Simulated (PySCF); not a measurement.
# C₉H₁₀O₂Se: NMR shieldings, spin-spin couplings, relativistic core levels

Aim: compute the NMR shieldings, spin-spin couplings, relativistic core levels of C₉H₁₀O₂Se (`COC(=O)c1ccc([Se]C)cc1`).

Computed with PySCF 2.14.0 and routines of our own; the level stands in each step. Atoms count from 0.

## 1. The system as given

22 atoms, charge 0, multiplicity 1; geometry from: GFN2-xTB.

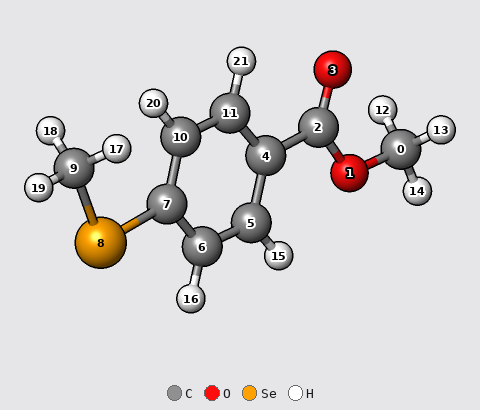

The starting geometry (carbon grey, oxygen red, selenium orange, hydrogen white).

## 2. NMR shieldings: PBE/pcJ-1 Se:dyall-v2z, spin–orbit

The job: settings as JSON, then the geometry in Å.

```
{"job": {"kind": "hnmr", "xc": "PBE", "basis": {"default": "pcJ-1", "Se": "dyall-v2z"}, "rel": "so"}, "charge": 0, "multiplicity": 1}
C     -4.527865     0.002437     0.119337
O     -3.176566    -0.017675    -0.311657
C     -2.253646    -0.012396     0.665144
O     -2.540243     0.006193     1.838430
C     -0.870477    -0.030687     0.143550
C     -0.590129    -0.047230    -1.222773
C      0.716918    -0.044329    -1.656024
C      1.765321    -0.024760    -0.736148
Se     3.535274    -0.006162    -1.449944
C      4.613657     0.253423     0.156206
C      1.490501    -0.022078     0.626032
C      0.180410    -0.022912     1.058175
H     -4.718018    -0.821822     0.809905
H     -4.749212     0.942511     0.629319
H     -5.135513    -0.097961    -0.776366
H     -1.401250    -0.058780    -1.933528
H      0.944793    -0.051197    -2.713515
H      4.299010     1.163168     0.662086
H      4.528279    -0.611882     0.809247
H      5.641672     0.356295    -0.182297
H      2.289235    -0.019368     1.351339
H     -0.052561    -0.017755     2.112632
```

Level: PBE/pcJ-1 Se:dyall-v2z GIAO NMR shielding, X2C with spin-orbit coupling, screened-nuclear two-electron part, Gaussian nuclei, gas phase.

Started as:

```
> OMP_NUM_THREADS=2 python heavy_run.py task.json out
```

The driver reads the jobs from task.json and runs them one after another.

The program printed:

```text
spin-free SCF
coarse grid: 89032 points
cycle   1  E = -2928.4618935155  dE =  1.611e+00  |g| = 1.117e+00  |ddm| = 4.690e+00
cycle   2  E = -2927.5535199547  dE =  9.084e-01  |g| = 2.352e+00  |ddm| = 3.489e+00
cycle   3  E = -2928.6043398603  dE = -1.051e+00  |g| = 6.483e-01  |ddm| = 2.983e+00
cycle   4  E = -2928.6817105241  dE = -7.737e-02  |g| = 2.282e-01  |ddm| = 6.460e-01
cycle   5  E = -2928.6896735169  dE = -7.963e-03  |g| = 8.690e-02  |ddm| = 2.198e-01
cycle   6  E = -2928.6911772879  dE = -1.504e-03  |g| = 2.693e-02  |ddm| = 9.180e-02
cycle   7  E = -2928.6913246769  dE = -1.474e-04  |g| = 1.262e-02  |ddm| = 4.069e-02
cycle   8  E = -2928.6913630857  dE = -3.841e-05  |g| = 3.132e-03  |ddm| = 1.397e-02
cycle   9  E = -2928.6913645730  dE = -1.487e-06  |g| = 1.891e-03  |ddm| = 4.857e-03
final grid: 190088 points
cycle  10  E = -2928.6914344399  dE =  4.727e-06  |g| = 4.782e-03  |ddm| = 7.525e-03
cycle  11  E = -2928.6913977803  dE =  3.666e-05  |g| = 1.235e-02  |ddm| = 1.740e-02
cycle  12  E = -2928.6914398819  dE = -4.210e-05  |g| = 1.315e-03  |ddm| = 1.300e-02
cycle  13  E = -2928.6914402510  dE = -3.691e-07  |g| = 4.459e-04  |ddm| = 1.616e-03
cycle  14  E = -2928.6914402855  dE = -3.452e-08  |g| = 2.352e-04  |ddm| = 5.315e-04
cycle  15  E = -2928.6914402975  dE = -1.195e-08  |g| = 4.757e-05  |ddm| = 2.280e-04
cycle  16  E = -2928.6914402979  dE = -4.575e-10  |g| = 1.479e-05  |ddm| = 4.784e-05
converged SCF energy = -2928.6914402979
two-component SCF
cycle   1  E = -2928.6360147186  dE = -2.929e+03  |FDS-SDF| = 1.947e+01
cycle   2  E = -2928.7559980748  dE = -1.200e-01  |FDS-SDF| = 6.773e-03
cycle   3  E = -2928.7559979129  dE =  1.619e-07  |FDS-SDF| = 2.741e-03
cycle   4  E = -2928.7559977365  dE =  1.764e-07  |FDS-SDF| = 2.255e-03
cycle   5  E = -2928.7559982005  dE = -4.640e-07  |FDS-SDF| = 6.461e-04
cycle   6  E = -2928.7559983209  dE = -1.204e-07  |FDS-SDF| = 1.322e-04
cycle   7  E = -2928.7559983243  dE = -3.391e-09  |FDS-SDF| = 5.285e-05
converged, E = -2928.7559983243

Field gradients (au) and densities at the nuclei (bohr^-3)
atom        Vxx        Vyy        Vzz        centre      nuclear mean
  0 C     -0.2204    -0.2329     0.4533        126.059        126.057
  1 O     -0.5157    -1.1532     1.6689        311.562        311.551
  2 C      0.0485     0.2724    -0.3209        126.235        126.233
  3 O      0.6743     0.7979    -1.4722        311.807        311.797
  4 C     -0.0175    -0.1625     0.1800        126.146        126.144
  5 C     -0.1478    -0.1649     0.3127        126.189        126.187
  6 C     -0.0812    -0.1332     0.2144        126.162        126.160
  7 C      0.0782     0.1995    -0.2777        126.222        126.219
  8 Se     1.3268     4.7388    -6.0656      36634.479      36586.088
  9 C     -0.1121    -0.1343     0.2464        126.081        126.079
 10 C     -0.0853    -0.1292     0.2145        126.156        126.154
 11 C     -0.1572    -0.1701     0.3273        126.197        126.194
 12 H     -0.1284    -0.1592     0.2876          0.487          0.487
 13 H     -0.1296    -0.1591     0.2886          0.487          0.487
 14 H     -0.1374    -0.1615     0.2989          0.491          0.491
 15 H     -0.1505    -0.1666     0.3171          0.487          0.487
 16 H     -0.1417    -0.1722     0.3139          0.488          0.488
 17 H     -0.1491    -0.1539     0.3030          0.482          0.482
 18 H     -0.1496    -0.1538     0.3034          0.483          0.483
 19 H     -0.1464    -0.1590     0.3054          0.480          0.480
 20 H     -0.1461    -0.1741     0.3202          0.490          0.490
 21 H     -0.1496    -0.1634     0.3130          0.484          0.484
without picture change
  8 Se                          -6.2587                     58409.996

Core orbital energies (eV)
atom   shell        mean    spread
  8 Se 1s       -12489.486   0.000
  8 Se 2s        -1604.509   0.000
  8 Se 3s         -212.371   0.000
  8 Se 4s          -18.740   0.000
  8 Se 2p1/2     -1439.013   0.000
  8 Se 2p3/2     -1397.699   0.071
  8 Se 3p1/2      -155.861   0.000
  8 Se 3p3/2      -150.013   0.237
  8 Se 3d3/2       -52.706   0.259
  8 Se 3d5/2       -51.834   0.334

vertical triplet (scalar unrestricted SCF): 3.238 eV

Shielding tensors (ppm)
atom      isotropic    diamagn.    paramagn.     s11        s22        s33       span
  0 C       129.16      237.41     -108.25      98.26     113.31     175.93      77.67
  1 O       146.78      400.82     -254.04     -33.90     232.39     241.85     275.75
  2 C        13.68      252.85     -239.17     -75.14      52.59      63.59     138.73
  3 O       -69.20      404.07     -473.27    -330.45    -206.94     329.79     660.23
  4 C        51.80      252.66     -200.86     -33.43      33.85     154.97     188.39
  5 C        50.15      251.83     -201.68     -47.53      28.10     169.87     217.40
  6 C        52.66      251.86     -199.20     -49.32      48.42     158.89     208.21
  7 C        31.27      254.38     -223.11     -50.47      -1.36     145.65     196.12
  8 Se     1689.74     2876.35    -1186.61    1286.39    1624.16    2158.67     872.28
  9 C       175.36      251.91      -76.55     155.77     182.73     187.57      31.80
 10 C        54.88      252.65     -197.78     -50.75      46.38     169.00     219.75
 11 C        46.92      251.79     -204.87     -58.69      27.88     171.56     230.25
 12 H        27.36       25.84        1.51      23.55      25.28      33.25       9.70
 13 H        27.68       25.87        1.80      23.79      25.28      33.96      10.17
 14 H        27.86       26.22        1.64      23.93      26.54      33.10       9.18
 15 H        23.72       32.91       -9.18      18.93      23.59      28.64       9.71
 16 H        24.25       31.55       -7.30      19.37      23.19      30.20      10.83
 17 H        29.24       30.35       -1.12      24.19      26.49      37.03      12.84
 18 H        29.08       30.29       -1.22      23.97      26.19      37.08      13.11
 19 H        29.55       28.33        1.22      23.73      26.59      38.32      14.59
 20 H        24.55       34.59      -10.04      19.24      22.97      31.45      12.21
 21 H        23.42       33.04       -9.62      19.02      23.13      28.12       9.10
```

Run time: 6.3 min. Hardware: 2 threads of Arm Neoverse V1, shared host; peak memory 3.2 GiB.

Key values:

```tsv
quantity	value
energy from spin-orbit coupling	-0.0646 Eh
```

Orbitals, density, ELF and potential are computed afterwards from the orbital file.

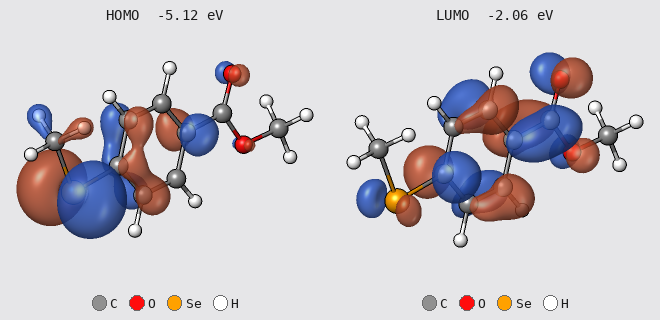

Frontier orbitals at PBE/dyall-v2z+pcJ-1; each surface holds 70 % of the orbital's density, blue and red mark the sign.

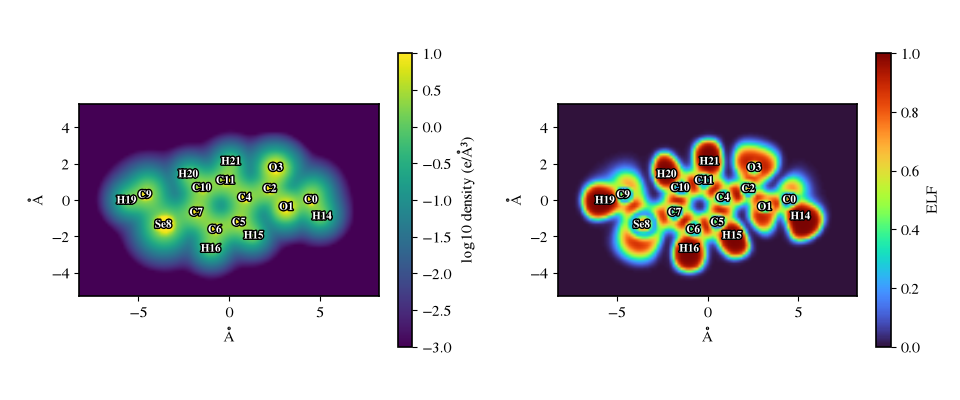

Density (left) and ELF (right) in a plane through or near 18 of the atoms.

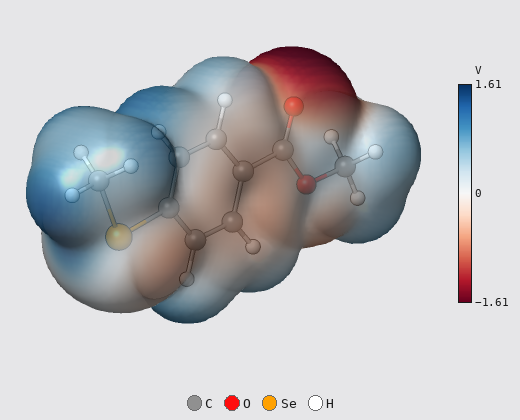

Electrostatic potential on the surface of density 0.002 e/bohr³; red is low, blue high. It runs from -1.61 V near O3 to 1.09 V near H19.

## 3. Spin-spin couplings: PBE/pcJ-1 Se:dyall-v2z, spin–orbit

The job, as its differences from that of step 2:

```diff
@@ -1,2 +1,2 @@
-{"job": {"kind": "hnmr", "xc": "PBE", "basis": {"default": "pcJ-1", "Se": "dyall-v2z"}, "rel": "so"}, "charge": 0, "multiplicity": 1}
+{"job": {"kind": "hj", "xc": "PBE", "basis": {"default": "pcJ-1", "Se": "dyall-v2z"}, "rel": "so", "atoms": [8]}, "charge": 0, "multiplicity": 1}
 C     -4.527865     0.002437     0.119337
```

Method: PBE/pcJ-1 Se:dyall-v2z indirect spin-spin coupling, X2C with spin-orbit coupling, screened-nuclear two-electron part, Gaussian nuclei, gas phase.

The program printed:

```text
spin-free SCF
coarse grid: 89032 points
cycle   1  E = -2928.4618935155  dE =  1.611e+00  |g| = 1.117e+00  |ddm| = 4.690e+00
cycle   2  E = -2927.5535199547  dE =  9.084e-01  |g| = 2.352e+00  |ddm| = 3.489e+00
cycle   3  E = -2928.6043398603  dE = -1.051e+00  |g| = 6.483e-01  |ddm| = 2.983e+00
cycle   4  E = -2928.6817105241  dE = -7.737e-02  |g| = 2.282e-01  |ddm| = 6.460e-01
cycle   5  E = -2928.6896735169  dE = -7.963e-03  |g| = 8.690e-02  |ddm| = 2.198e-01
cycle   6  E = -2928.6911772879  dE = -1.504e-03  |g| = 2.693e-02  |ddm| = 9.180e-02
cycle   7  E = -2928.6913246769  dE = -1.474e-04  |g| = 1.262e-02  |ddm| = 4.069e-02
cycle   8  E = -2928.6913630857  dE = -3.841e-05  |g| = 3.132e-03  |ddm| = 1.397e-02
cycle   9  E = -2928.6913645730  dE = -1.487e-06  |g| = 1.891e-03  |ddm| = 4.857e-03
final grid: 190088 points
cycle  10  E = -2928.6914344399  dE =  4.727e-06  |g| = 4.782e-03  |ddm| = 7.525e-03
cycle  11  E = -2928.6913977803  dE =  3.666e-05  |g| = 1.235e-02  |ddm| = 1.740e-02
cycle  12  E = -2928.6914398819  dE = -4.210e-05  |g| = 1.315e-03  |ddm| = 1.300e-02
cycle  13  E = -2928.6914402510  dE = -3.691e-07  |g| = 4.459e-04  |ddm| = 1.616e-03
cycle  14  E = -2928.6914402855  dE = -3.452e-08  |g| = 2.352e-04  |ddm| = 5.315e-04
cycle  15  E = -2928.6914402975  dE = -1.195e-08  |g| = 4.757e-05  |ddm| = 2.280e-04
cycle  16  E = -2928.6914402979  dE = -4.575e-10  |g| = 1.479e-05  |ddm| = 4.784e-05
converged SCF energy = -2928.6914402979
two-component SCF
cycle   1  E = -2928.6360147186  dE = -2.929e+03  |FDS-SDF| = 1.947e+01
cycle   2  E = -2928.7559980748  dE = -1.200e-01  |FDS-SDF| = 6.773e-03
cycle   3  E = -2928.7559979129  dE =  1.619e-07  |FDS-SDF| = 2.741e-03
cycle   4  E = -2928.7559977365  dE =  1.764e-07  |FDS-SDF| = 2.255e-03
cycle   5  E = -2928.7559982005  dE = -4.640e-07  |FDS-SDF| = 6.461e-04
cycle   6  E = -2928.7559983209  dE = -1.204e-07  |FDS-SDF| = 1.322e-04
cycle   7  E = -2928.7559983243  dE = -3.391e-09  |FDS-SDF| = 5.285e-05
converged, E = -2928.7559983243

Indirect spin-spin couplings
  i        j     bonds      J/Hz   K/1e19 T2/J   anisotropy/Hz
  8  77Se   0  13C    7        0.04        0.06        -0.2
  8  77Se   1  17O    6       -0.58        1.86         0.3
  8  77Se   2  13C    5        1.02        1.77         1.8
  8  77Se   3  17O    6       -1.86        5.97         2.1
  8  77Se   4  13C    4        1.64        2.84         8.8
  8  77Se   5  13C    3       10.77       18.61       -11.1
  8  77Se   6  13C    2       39.10       67.57       -18.5
  8  77Se   7  13C    1     -158.16     -273.27       148.1
  8  77Se   9  13C    1      -97.71     -168.83        84.2
  8  77Se  10  13C    2       -7.92      -13.69       -26.4
  8  77Se  11  13C    3       -1.78       -3.07       -12.3
  8  77Se  12   1H    8       -0.03       -0.01         0.5
  8  77Se  13   1H    8       -0.04       -0.02         0.7
  8  77Se  14   1H    8        0.02        0.01        -0.2
  8  77Se  15   1H    4        2.38        1.03        -2.6
  8  77Se  16   1H    3       11.63        5.05        11.6
  8  77Se  17   1H    2        4.77        2.07        17.8
  8  77Se  18   1H    2        4.17        1.81       -17.2
  8  77Se  19   1H    2       50.80       22.08       -20.7
  8  77Se  20   1H    3        1.42        0.62        12.2
  8  77Se  21   1H    4       -0.15       -0.07         2.7
```

Run time: 4 min. Hardware: 2 threads of Arm Neoverse V1, shared host; peak memory 3 GiB.

From this job:

```tsv
quantity	value
energy from spin-orbit coupling	-0.0646 Eh
```

## 4. Relativistic core levels: PBE/pcJ-1 Se:dyall-v2z, spin–orbit

The job, as its differences from that of step 3:

```diff
@@ -1,2 +1,2 @@
-{"job": {"kind": "hj", "xc": "PBE", "basis": {"default": "pcJ-1", "Se": "dyall-v2z"}, "rel": "so", "atoms": [8]}, "charge": 0, "multiplicity": 1}
+{"job": {"kind": "hxps", "xc": "PBE", "basis": {"default": "pcJ-1", "Se": "dyall-v2z"}, "rel": "so", "holes": [[8, "3d"]]}, "charge": 0, "multiplicity": 1}
 C     -4.527865     0.002437     0.119337
```

Method: PBE/pcJ-1 Se:dyall-v2z core ionisation, delta-SCF with one localised hole, X2C with spin-orbit coupling, screened-nuclear two-electron part, Gaussian nuclei, gas phase.

The program printed:

```text
spin-free SCF
coarse grid: 89032 points
cycle   1  E = -2928.4618935155  dE =  1.611e+00  |g| = 1.117e+00  |ddm| = 4.690e+00
cycle   2  E = -2927.5535199547  dE =  9.084e-01  |g| = 2.352e+00  |ddm| = 3.489e+00
cycle   3  E = -2928.6043398603  dE = -1.051e+00  |g| = 6.483e-01  |ddm| = 2.983e+00
cycle   4  E = -2928.6817105241  dE = -7.737e-02  |g| = 2.282e-01  |ddm| = 6.460e-01
cycle   5  E = -2928.6896735169  dE = -7.963e-03  |g| = 8.690e-02  |ddm| = 2.198e-01
cycle   6  E = -2928.6911772879  dE = -1.504e-03  |g| = 2.693e-02  |ddm| = 9.180e-02
cycle   7  E = -2928.6913246769  dE = -1.474e-04  |g| = 1.262e-02  |ddm| = 4.069e-02
cycle   8  E = -2928.6913630857  dE = -3.841e-05  |g| = 3.132e-03  |ddm| = 1.397e-02
cycle   9  E = -2928.6913645730  dE = -1.487e-06  |g| = 1.891e-03  |ddm| = 4.857e-03
final grid: 190088 points
cycle  10  E = -2928.6914344399  dE =  4.727e-06  |g| = 4.782e-03  |ddm| = 7.525e-03
cycle  11  E = -2928.6913977803  dE =  3.666e-05  |g| = 1.235e-02  |ddm| = 1.740e-02
cycle  12  E = -2928.6914398819  dE = -4.210e-05  |g| = 1.315e-03  |ddm| = 1.300e-02
cycle  13  E = -2928.6914402510  dE = -3.691e-07  |g| = 4.459e-04  |ddm| = 1.616e-03
cycle  14  E = -2928.6914402855  dE = -3.452e-08  |g| = 2.352e-04  |ddm| = 5.315e-04
cycle  15  E = -2928.6914402975  dE = -1.195e-08  |g| = 4.757e-05  |ddm| = 2.280e-04
cycle  16  E = -2928.6914402979  dE = -4.575e-10  |g| = 1.479e-05  |ddm| = 4.784e-05
converged SCF energy = -2928.6914402979
two-component SCF
cycle   1  E = -2928.6360147186  dE = -2.929e+03  |FDS-SDF| = 1.947e+01
cycle   2  E = -2928.7559980748  dE = -1.200e-01  |FDS-SDF| = 6.773e-03
cycle   3  E = -2928.7559979129  dE =  1.619e-07  |FDS-SDF| = 2.741e-03
cycle   4  E = -2928.7559977365  dE =  1.764e-07  |FDS-SDF| = 2.255e-03
cycle   5  E = -2928.7559982005  dE = -4.640e-07  |FDS-SDF| = 6.461e-04
cycle   6  E = -2928.7559983209  dE = -1.204e-07  |FDS-SDF| = 1.322e-04
cycle   7  E = -2928.7559983243  dE = -3.391e-09  |FDS-SDF| = 5.285e-05
converged, E = -2928.7559983243

Field gradients (au) and densities at the nuclei (bohr^-3)
atom        Vxx        Vyy        Vzz        centre      nuclear mean
  0 C     -0.2204    -0.2329     0.4533        126.059        126.057
  1 O     -0.5157    -1.1532     1.6689        311.562        311.551
  2 C      0.0485     0.2724    -0.3209        126.235        126.233
  3 O      0.6743     0.7979    -1.4722        311.807        311.797
  4 C     -0.0175    -0.1625     0.1800        126.146        126.144
  5 C     -0.1478    -0.1649     0.3127        126.189        126.187
  6 C     -0.0812    -0.1332     0.2144        126.162        126.160
  7 C      0.0782     0.1995    -0.2777        126.222        126.219
  8 Se     1.3268     4.7388    -6.0656      36634.479      36586.088
  9 C     -0.1121    -0.1343     0.2464        126.081        126.079
 10 C     -0.0853    -0.1292     0.2145        126.156        126.154
 11 C     -0.1572    -0.1701     0.3273        126.197        126.194
 12 H     -0.1284    -0.1592     0.2876          0.487          0.487
 13 H     -0.1296    -0.1591     0.2886          0.487          0.487
 14 H     -0.1374    -0.1615     0.2989          0.491          0.491
 15 H     -0.1505    -0.1666     0.3171          0.487          0.487
 16 H     -0.1417    -0.1722     0.3139          0.488          0.488
 17 H     -0.1491    -0.1539     0.3030          0.482          0.482
 18 H     -0.1496    -0.1538     0.3034          0.483          0.483
 19 H     -0.1464    -0.1590     0.3054          0.480          0.480
 20 H     -0.1461    -0.1741     0.3202          0.490          0.490
 21 H     -0.1496    -0.1634     0.3130          0.484          0.484
without picture change
  8 Se                          -6.2587                     58409.996

Core orbital energies (eV)
atom   shell        mean    spread
  8 Se 1s       -12489.486   0.000
  8 Se 2s        -1604.509   0.000
  8 Se 3s         -212.371   0.000
  8 Se 4s          -18.740   0.000
  8 Se 2p1/2     -1439.013   0.000
  8 Se 2p3/2     -1397.699   0.071
  8 Se 3p1/2      -155.861   0.000
  8 Se 3p3/2      -150.013   0.237
  8 Se 3d3/2       -52.706   0.259
  8 Se 3d5/2       -51.834   0.334

hole in 3d5/2 of atom 8
cycle   1  E = -2926.1408695875  dE = -2.926e+03  |FDS-SDF| = 2.097e+00
cycle   2  E = -2925.5447736903  dE =  5.961e-01  |FDS-SDF| = 3.067e+00
cycle   3  E = -2926.4112099490  dE = -8.664e-01  |FDS-SDF| = 5.879e-01
cycle   4  E = -2926.4520834957  dE = -4.087e-02  |FDS-SDF| = 4.527e-01
cycle   5  E = -2926.5037256992  dE = -5.164e-02  |FDS-SDF| = 1.426e-01
cycle   6  E = -2926.5091125769  dE = -5.387e-03  |FDS-SDF| = 2.645e-02
cycle   7  E = -2926.5091720688  dE = -5.949e-05  |FDS-SDF| = 2.356e-02
cycle   8  E = -2926.5092688965  dE = -9.683e-05  |FDS-SDF| = 9.154e-03
cycle   9  E = -2926.5092856714  dE = -1.677e-05  |FDS-SDF| = 1.985e-03
cycle  10  E = -2926.5092865562  dE = -8.848e-07  |FDS-SDF| = 7.035e-04
cycle  11  E = -2926.5092866702  dE = -1.140e-07  |FDS-SDF| = 2.848e-04
cycle  12  E = -2926.5092866920  dE = -2.183e-08  |FDS-SDF| = 8.793e-05
converged, E = -2926.5092866920

Core binding energies (eV)
atom   line    delta-SCF   -orbital   splitting
  8 Se 3d5/2      61.201      51.83     0.872
```

It took 3.9 min on 2 threads of Arm Neoverse V1, shared host; peak memory 3.2 GiB.

Key values:

```tsv
quantity	value
energy from spin-orbit coupling	-0.0646 Eh
```

## 5. Summary of results

| quantity | value |
| --- | --- |
| energy from spin-orbit coupling (step 2, PBE/pcJ-1 Se:dyall-v2z, spin–orbit) | -0.0646 Eh |
| shieldings (step 2, PBE/pcJ-1 Se:dyall-v2z, spin–orbit) | C0 129.2, O1 146.8, C2 13.7, O3 -69.2, C4 51.8, C5 50.1, C6 52.7, C7 31.3, Se8 1689.7, C9 175.4, C10 54.9, C11 46.9 ppm |
| surface potential, least and greatest | -1.61 V and 1.09 V |
| energy from spin-orbit coupling (step 3, PBE/pcJ-1 Se:dyall-v2z, spin–orbit) | -0.0646 Eh |
| largest reduced coupling (step 3, PBE/pcJ-1 Se:dyall-v2z, spin–orbit) | Se8–C7: J = -158.2 Hz, K = -273·10¹⁹ T²/J |
| Se8 3d5/2 binding energy (step 4, PBE/pcJ-1 Se:dyall-v2z, spin–orbit) | 61.2 eV, 3d3/2 62.1 eV |
| energy from spin-orbit coupling (step 4, PBE/pcJ-1 Se:dyall-v2z, spin–orbit) | -0.0646 Eh |

In step 2, Se8 has the widest tensor, 872 ppm. At PBE/dyall-v2z+pcJ-1, counted by nearest atom on the grid, the HOMO lies on Se8 62 %; C4 9 %, the LUMO on C2, C7 about 17 % each; C4 14 %.
